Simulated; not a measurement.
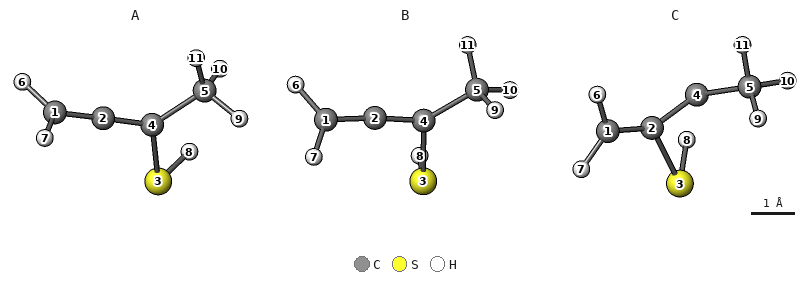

3 geometries from a converged minimum-energy path of C₄H₆S, shuffled. Style: ball-and-stick. Shown from a free direction.

Method: RKS PBE-D4/def2-SVP. Run with 5 movable images; climbing image; force threshold 0.05 eV/Å; iteration limit 60; starting path through a guess of the saddle point.

**Which of them lies highest in energy?**

C. In order along the path, whose images run from 0 to 6: C (image 2, +2.81 eV), B (image 4, +0.80 eV), A (image 6, +0.46 eV). Breaking: C2–S3 (1.75 → 1.83 at the top → 2.69 Å), C4–H8 (1.11 → 1.87 at the top → 2.37 Å). Forming: S3–H8 (2.51 → 1.40 at the top → 1.37 Å).

Cost: of two timed runs behind this, the shorter took 37 s of wall time and the longer 1.8 min, on 2 threads of Intel Xeon 6975P-C (Granite Rapids). The hosts were shared, so the times are rough. The program was a development build.
